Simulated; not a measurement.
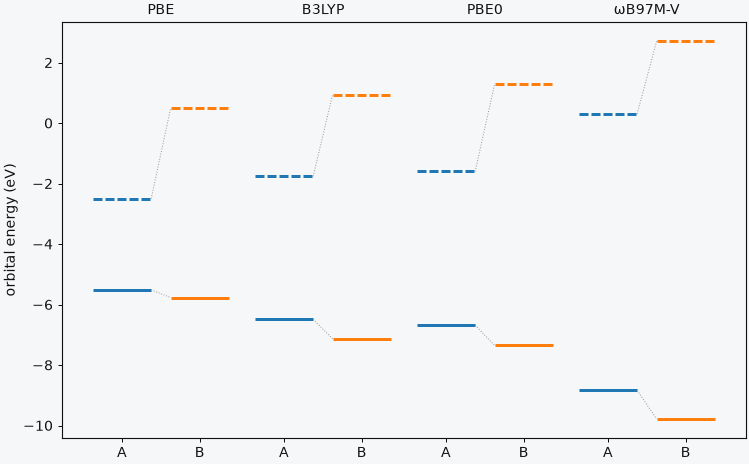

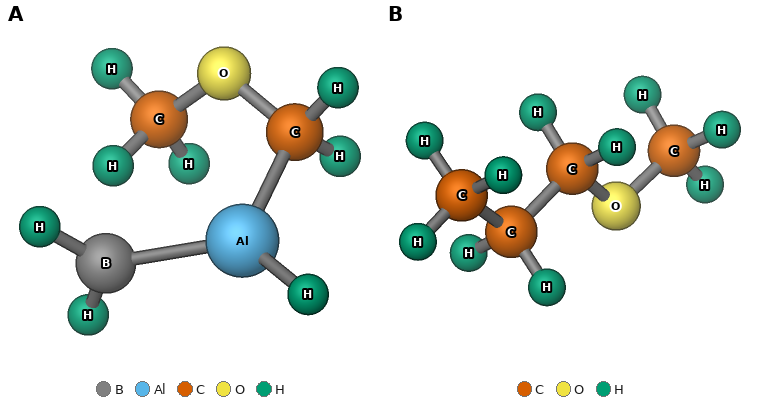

One change: A, C₂H₈AlBO (SMILES [BH2][AlH][CH2]OC), becomes B, C₄H₁₀O (SMILES CCCOC). AlBH₃ (bound through Al) on C is replaced by C₂H₅. HOMO (solid) and LUMO (dashed) computed in def2-TZVPP at PBE0-D4/def2-TZVP geometries, both minima by their frequencies, gas phase. Empty levels above zero depend strongly on the basis.

What does the change do to HOMO and LUMO?

Answer. PBE: the HOMO falls by 0.25 eV, the LUMO rises by 2.99 eV, and the separation goes from 3.02 to 6.26 eV. B3LYP: the HOMO falls by 0.64 eV, the LUMO rises by 2.70 eV, and the separation goes from 4.73 to 8.07 eV. PBE0: the HOMO falls by 0.67 eV, the LUMO rises by 2.89 eV, and the separation goes from 5.08 to 8.64 eV. ωB97M-V: the HOMO falls by 0.94 eV, the LUMO rises by 2.40 eV, and the separation goes from 9.14 to 12.49 eV.

Do the functionals agree on the effect?

Answer. They agree on the direction for both levels; the HOMO shift lies between −0.94 and −0.25 eV and the LUMO shift between 2.40 and 2.99 eV, while the separations themselves differ by up to 6.2 eV between functionals.

Note: one conformer of each flexible molecule.
